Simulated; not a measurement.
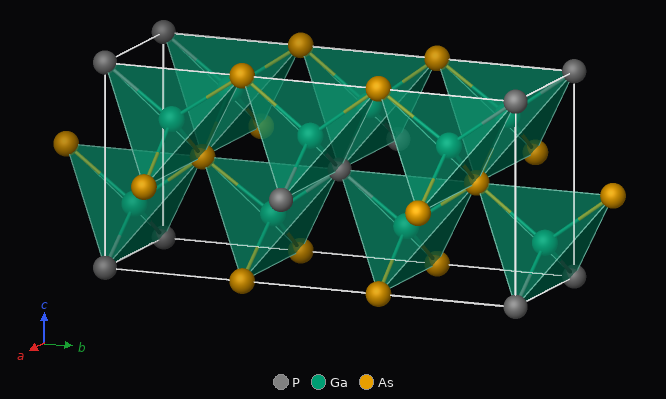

Crystal structure, polyhedral style, seen slightly off an axis. The wireframe shows the conventional unit cell. Some atoms of the next cells are drawn as well.

Ga₃As₂P, space group Imm2 (No. 44), a = 3.96 Å, b = 11.87 Å, c = 5.59 Å, α = 90.00°, β = 90.00°, γ = 90.00°.

The numbers come from an electronic-structure code, difference of finished runs, DFT, PBE, plane waves, PAW, using wavefunction cutoff 420 eV.

Is it conducting or gapped at this level?

Answer. A semiconductor at this level, with a gap of 0.87 eV.

Starting structure: a structure type filled with these elements by a generator (whether the compound takes this form wasn't checked). Earlier steps of the study, as a rule a relaxation of our own, may have changed the cell and positions, so they can lie some per cent off the listed ones. It was run through an electronic-structure code as a DFT input.
